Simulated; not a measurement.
# Random alloy of the polar orthorhombic (Pca2_1) HfO2 with Si on Hf sites line, x = 0.0938 (96 atoms), relaxed: mesh and functional compared

Which bonds does the relaxation leave, and how do the Kohn-Sham gap, forces and pressure change with k-mesh and functional?

Calculated with an electronic-structure code: Kohn-Sham DFT, PBE, PAW (set soft_2), plane waves; cutoff 420 eV, k-mesh 2×2×2, fermi-dirac smearing of 0.025 eV.

**The cell**

The cell holds 96 atoms: 29 Hf, 64 O and 3 Si. Its edges and angles: a = 10.471 Å, b = 10.034 Å, c = 10.093 Å, α = 90.0°, β = 90.0°, γ = 90.0°. It derives from HfO2 (polar orthorhombic (Pca2_1) HfO2 with Si on Hf sites) and SiO2, repeated 2×2×2. Polar orthorhombic (Pca2_1) HfO2 with Si on Hf sites: 96 atoms, 3 of 32 Hf sites given to Si at random, cell and internal coordinates interpolated linearly between the end members (Vegard's rule); not relaxed, displaced by a Gaussian of 0.02 Å. Lattice constants are starting values near those of PBE.

Cell and atoms were relaxed with PBE. The walk converged after 20 steps by the program's count, with a largest force component of 0.00416 eV/Å; it began at an r.m.s. force component of 0.76 eV/Å. The edges went from 10.471, 10.034, 10.093 to 10.633, 10.228, 10.236 Å, and the volume from 11.045 to 11.523 Å³ an atom (+4.3 %).

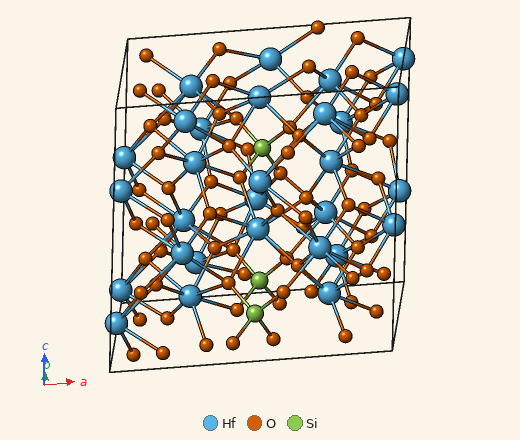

The relaxed cell. Some periodic images of atoms are drawn too.

The input of the reference single point:

```yaml
crystal:
  lattice:
    - [10.61622, 0.02267, 0.59642]
    - [0.02172, 10.22792, -0.02281]
    - [0.57491, -0.02294, 10.22]
  atoms:
    - { symbol: Hf, position: [0.01655, 0.10664, 0.15608] }
    - { symbol: Hf, position: [0.49977, 0.38275, 0.40218] }
    - { symbol: Hf, position: [0.26552, 0.39109, 0.16417] }
    - { symbol: Hf, position: [0.24267, 0.14009, 0.39436] }
    [... 90 atom lines left out ...]
    - { symbol: O, position: [0.56333, 0.7119, 0.52159] }
    - { symbol: O, position: [0.8945, 0.74539, 0.74873] }
kpoints:
  mp_grid: { grid: [2, 2, 2] }
hamiltonian:
  xc: pbe
scf:
  occupations: { method: fermi_dirac, width: 0.025 }
output:
  forces: true
  stress: true
  populations: true
  dos:
    method: { smearing: { sigma: 0.08 } }
    de: 0.05
    projected: { site_lists: { Hf: [Hf], O: [O], Si: [Si] } }
  eigenvalues: true
  write_density: true
  write_potential: true
  volumetric_format: npy
```

**Bonds after relaxation**

Bonds by pair of elements; cutoffs follow the first minimum of g(r), held within bounds set by covalent radii, and pairs that aren't listed don't count as bonded:

```
pair A-B  cutoff (Å)  bonds  mean length (Å)  spread (Å)  shortest (Å)  B about A  A about B
    O-Hf        2.82    205             2.18       0.138          1.99       3.20       7.07
    O-Si        2.08     12             1.68        0.01          1.66      0.188          4
```

How many atoms have how many bonded neighbours:

```
element  mean   3   4  6   7  8
     Hf  7.07   0   0  1  25  3
      O  3.39  39  25  0   0  0
     Si     4   0   3  0   0  0
```

**Levels of theory**

Single points at the relaxed geometry:

| functional | k-mesh | Kohn-Sham gap (eV) | pressure (GPa) | r.m.s. force component (eV/Å) | SCF cycles | time |
| --- | --- | --- | --- | --- | --- | --- |
| PBE | 2×2×2 | 4.354 | 0.00 | 0.001 | 9 | 21 s |
| PBE | 2×3×3 | 4.361 | 0.00 | 0.001 | 9 | 18 s |
| PBE | 1×1×1 | 4.357 | 0.02 | 0.012 | 9 | 6.5 s |
| HSE06 | 1×1×1 | 6.034 | -5.75 | 0.096 | 20 | 75 s |
| r2SCAN | 2×2×2 | 4.846 | -5.73 | 0.067 | 10 | 12 s |
| PBEsol | 2×2×2 | 4.260 | -7.03 | 0.047 | 10 | 7.7 s |

The gap is that between the highest filled and lowest empty Kohn-Sham level on the run's k-points. Cutoffs: 420 eV for PBE, HSE06 and PBEsol; 500 eV for r2SCAN.

**Findings**

The relaxation changed a cell angle by 6.4°, the edge ratios by 0.5 % and moved atoms by 0.44 Å r.m.s., so the cell may have left the structure that it is named for. The Kohn-Sham gap is 4.35 eV with PBE on the 2×2×2 mesh and 4.36 eV on 2×3×3. On the 1×1×1 mesh HSE06 changes the gap by +1.68 eV against PBE. Carrying that shift over to the 2×3×3 mesh gives 4.36 + 1.68 = 6.04 eV, an estimate that takes the shift to be alike at all k-points. On the reference's mesh the gap changes with r2SCAN by +0.49 eV and PBEsol by -0.09 eV. Against the reference the pressure changes with r2SCAN by -5.7 GPa and PBEsol by -7.0 GPa; a negative change means a smaller volume than PBE would take. The denser mesh moves the energy by -0.0 meV/atom and the pressure by +0.00 GPa.

Limits: All single points share the geometry relaxed with PBE. One random arrangement of the atoms on their sites. Spin–orbit coupling is left out, which matters for the levels of the heavy elements. In some runs the program notes that the exchange threshold is loose for the stress and the SCF threshold is loose for the stress.

Measured cost of this study's runs, whether or not they are used above (Hf29Si3O64, 96 atoms), all on 1 × NVIDIA H100 80GB HBM3 with 6 threads of AMD EPYC 7R13 (Zen 3), shared host:

| run | level | k-mesh | cutoff | wall time |
| --- | --- | --- | --- | --- |
| SCF | PBE | 2×2×2 | 420 eV | 4.5 s |
| cell relaxation | PBE | 2×2×2 | 420 eV | 2.1 min |
| SCF and DOS | PBE | 2×2×2 | 420 eV | 21 s |
| SCF and DOS | PBE | 2×3×3 | 420 eV | 18 s |
| SCF and DOS | PBE | 1×1×1 | 420 eV | 6.5 s |
| SCF and DOS | HSE06 | 1×1×1 | 420 eV | 75 s |
| SCF and DOS | r2SCAN | 2×2×2 | 500 eV | 12 s |
| SCF and DOS | PBEsol | 2×2×2 | 420 eV | 7.7 s |

[Logs are printed without paths, hosts, clocks, repeated set-up lines and the standing remarks that a program may print on its own settings, such as how far it seeks lower states.]

[Hosts, paths, dates, database ids (printed as entryN), source tags and the programs' standing remarks are cut or masked in the printed files.]
